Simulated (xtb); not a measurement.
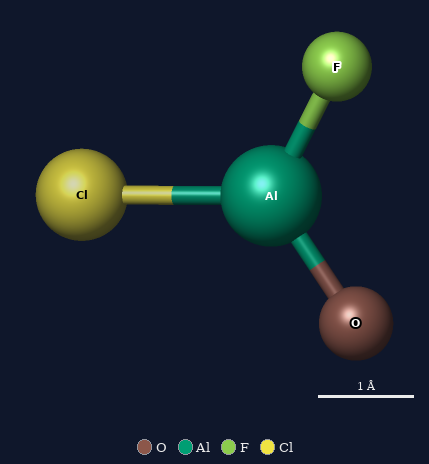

The structure as given in the input (ball-and-stick view, seen at a tilt). Sticks mark near contacts. Bond lengths as drawn: Al–Cl 2.09 Å, Al–F 1.60 Å and Al–O 1.61 Å.

## AlClOF: geometry relaxation (part 1 of 2)

System: AlClOF, multiplicity 2, SMILES [O][Al]([F])[Cl].
Method: GFN-FF (xtb 6.7.1).

### The program's output
```
* xtb version 6.7.1
   ID    Z sym.   atoms
    1    8 O      1
    2   13 Al     2
    3    9 F      3
    4   17 Cl     4

           -------------------------------------------------
          |                Calculation Setup                |
           -------------------------------------------------

          program call               : xtb start.xyz --gfnff --opt sloppy -u 1
          coordinate file            : start.xyz
          omp threads                :                     1

          ==================== Thresholds ====================
          CN  :   150.00000
          rep :   500.00000
          disp:  2500.00000
          HB1 :   250.00000
          HB2 :   450.00000

          Pauling EN used:
          Z : 8  EN :  3.44
          Z : 9  EN :  3.98
          Z :13  EN :  1.61
          Z :17  EN :  3.16
          electric field strengths (au): 0.000

           -------------------------------------------------
          |           Force Field Initialization            |
           -------------------------------------------------

          distances ...
          ----------------------------------------
          generating topology and atomic info file ...
          pair mat ...
          computing topology distances matrix with Floyd-Warshall algo ...
          making topology EEQ charges ...
          #fragments for EEQ constrain: 1
          ----------------------------------------
          generating topology and atomic info file ...
          pair mat ...
          computing topology distances matrix with Floyd-Warshall algo ...
          making topology EEQ charges ...
          #fragments for EEQ constrain: 1
          rings ...
          # BATM   0
          # H in HB   0

  atom   neighbors  erfCN metchar sp-hybrid imet pi  qest     coordinates
    1  O       1    0.98   0.00         2    0    0  -0.304    1.862627    1.020282    2.379789
    2  Al      3    2.79   0.01         2    1    0   0.408    0.148268   -0.117484    0.126838
    3  F       1    0.98   0.00         0    0    0  -0.177    0.491877   -3.043498   -0.526213
    4  Cl      1    0.98   0.00         0    0    0   0.074   -2.381093    2.069647   -1.961725

          #atoms :   4
          #bonds :   3
          #angl  :   3
          #tors  :   0
          #nmol  :   1
          #optfrag :   1
           -------------------------------------------------
          |                   G F N - F F                   |
          |          A general generic force-field          |
          |                  Version 1.0.3                  |
           -------------------------------------------------
          Number of HB bonds (bound hydrogen)     0
          Number of HB bonds (unbound hydrogen)   0
          Number of XB bonds                      0

 E+G (total)                   0 d,  0 h,  0 min,  0.000 sec
 distance/D3 list               ...        0 min,  0.000 sec (  0.767%)
 non bonded repulsion           ...        0 min,  0.000 sec ( 19.632%)
 dCN                            ...        0 min,  0.000 sec (  2.742%)
 EEQ energy and q               ...        0 min,  0.000 sec ( 20.323%)
 D3                             ...        0 min,  0.000 sec ( 11.216%)
 EEQ gradient                   ...        0 min,  0.000 sec (  7.964%)
 bonds                          ...        0 min,  0.000 sec (  6.706%)
 bend and torsion               ...        0 min,  0.000 sec (  5.836%)
 bonded ATM                     ...        0 min,  0.000 sec (  0.410%)
 HB/XB (incl list setup)        ...        0 min,  0.000 sec ( 17.779%)

         :::::::::::::::::::::::::::::::::::::::::::::::::::::
         ::                     SUMMARY                     ::
         :::::::::::::::::::::::::::::::::::::::::::::::::::::
         :: total energy              -0.270480834154 Eh    ::
         :: gradient norm              0.058049639437 Eh/a0 ::
         ::.................................................::
         :: bond energy               -0.209992605253 Eh    ::
         :: angle energy               0.000040154451 Eh    ::
         :: torsion energy             0.000000000000 Eh    ::
         :: repulsion energy           0.035296495952 Eh    ::
         :: electrostat energy        -0.094502157617 Eh    ::
         :: dispersion energy         -0.001322721687 Eh    ::
         :: HB energy                  0.000000000000 Eh    ::
         :: XB energy                  0.000000000000 Eh    ::
         :: bonded atm energy          0.000000000000 Eh    ::
         :: external energy            0.000000000000 Eh    ::
         :: add. restraining           0.000000000000 Eh    ::
         :: total charge               0.000000000000 e     ::
         :::::::::::::::::::::::::::::::::::::::::::::::::::::

      -----------------------------------------------------------
     |                   =====================                   |
     |                        A N C O P T                        |
     |                   =====================                   |
     |               Approximate Normal Coordinate               |
     |                Rational Function Optimizer                |
      -----------------------------------------------------------
      -----------------------------------------------------------
     |                   =====================                   |
     |                        A N C O P T                        |
     |                   =====================                   |
     |               Approximate Normal Coordinate               |
     |                Rational Function Optimizer                |
      -----------------------------------------------------------

          ...................................................
          :                      SETUP                      :
          :.................................................:
          :   optimization level            sloppy          :
          :   max. optcycles                   200          :
          :   ANC micro-cycles                  20          :
          :   degrees of freedom                 6          :
          :.................................................:
          :   RF solver                   davidson          :
          :   write xtbopt.log                true          :
          :   linear?                        false          :
          :   energy convergence         0.1000000E-03 Eh   :
          :   grad. convergence          0.6000000E-02 Eh/α :
          :   maxmium RF displ.          1.0000000          :
          :   Hlow (freq-cutoff)         0.1000000E-01      :
          :   Hmax (freq-cutoff)         5.0000000          :
          :   S6 in model hess.         20.0000000          :
          ...................................................

generating ANC from exact Hessian ...
Using GFN-FF Lindh-Hessian
 Shifting diagonal of input Hessian by    8.5194611828077089E-003
 Lowest  eigenvalues of input Hessian
    0.000000    0.000000    0.000000    0.000000    0.000000    0.000000
    0.010000    0.080273    0.181230    0.490102    1.637266    2.191162
 Highest eigenvalues
    0.010000    0.080273    0.181230    0.490102    1.637266    2.191162

........................................................................
.............................. CYCLE    1 ..............................
........................................................................
     iter. time                 ...        0 min,  0.000 sec
 * total energy  :    -0.2704808 Eh     change        0.0000000E+00 Eh
   gradient norm :     0.0580496 Eh/α   predicted     0.0000000E+00 (   0.00%)
   displ. norm   :     0.1382553 α      lambda       -0.5797205E-02
   maximum displ.:     0.1176790 α      in ANC's #3, #4, #5, ...

........................................................................
.............................. CYCLE    2 ..............................
........................................................................
     iter. time                 ...        0 min,  0.000 sec
 * total energy  :    -0.2749754 Eh     change       -0.4494561E-02 Eh
   gradient norm :     0.0400068 Eh/α   predicted    -0.2954009E-02 ( -34.28%)
   displ. norm   :     0.1670216 α      lambda       -0.4731297E-02
   maximum displ.:     0.1212992 α      in ANC's #3, #4, #5, ...

........................................................................
.............................. CYCLE    3 ..............................
........................................................................
     iter. time                 ...        0 min,  0.000 sec
 * total energy  :    -0.2779018 Eh     change       -0.2926361E-02 Eh
   gradient norm :     0.0156725 Eh/α   predicted    -0.2431645E-02 ( -16.91%)
   displ. norm   :     0.0566662 α      lambda       -0.6031608E-03
   maximum displ.:     0.0460868 α      in ANC's #4, #3, #5, ...

........................................................................
.............................. CYCLE    4 ..............................
........................................................................
     iter. time                 ...        0 min,  0.000 sec
 * total energy  :    -0.2782880 Eh     change       -0.3862667E-03 Eh
   gradient norm :     0.0065851 Eh/α   predicted    -0.3025494E-03 ( -21.67%)
   displ. norm   :     0.0307745 α      lambda       -0.1649686E-03
   maximum displ.:     0.0246523 α      in ANC's #4, #3, #2, ...

........................................................................
.............................. CYCLE    5 ..............................
........................................................................
     iter. time                 ...        0 min,  0.000 sec
 * total energy  :    -0.2784089 Eh     change       -0.1208902E-03 Eh
   gradient norm :     0.0038681 Eh/α   predicted    -0.8256046E-04 ( -31.71%)
   displ. norm   :     0.0456105 α      lambda       -0.1520081E-03
   maximum displ.:     0.0341164 α      in ANC's #3, #4, #2, ...

........................................................................
.............................. CYCLE    6 ..............................
........................................................................
     iter. time                 ...        0 min,  0.000 sec
 * total energy  :    -0.2785153 Eh     change       -0.1063439E-03 Eh
   gradient norm :     0.0058491 Eh/α   predicted    -0.7616308E-04 ( -28.38%)
   displ. norm   :     0.0457806 α      lambda       -0.1007675E-03
   maximum displ.:     0.0391592 α      in ANC's #3, #4, #2, ...

........................................................................
.............................. CYCLE    7 ..............................
........................................................................
     iter. time                 ...        0 min,  0.000 sec
 * total energy  :    -0.2785884 Eh     change       -0.7311625E-04 Eh
   gradient norm :     0.0078446 Eh/α   predicted    -0.5049063E-04 ( -30.94%)
   displ. norm   :     0.0507974 α      lambda       -0.1020279E-03
   maximum displ.:     0.0423579 α      in ANC's #3, #4, #2, ...
```

Time and hardware: the xtb run behind this (4 atoms in its input) needed 0.17 s of wall time on one thread of Intel Xeon at 2.5 GHz (Skylake/Cascade Lake). The command was `xtb start.xyz --gfnff --opt sloppy -u 1 > out.txt`. The host was shared, so the time is rough.
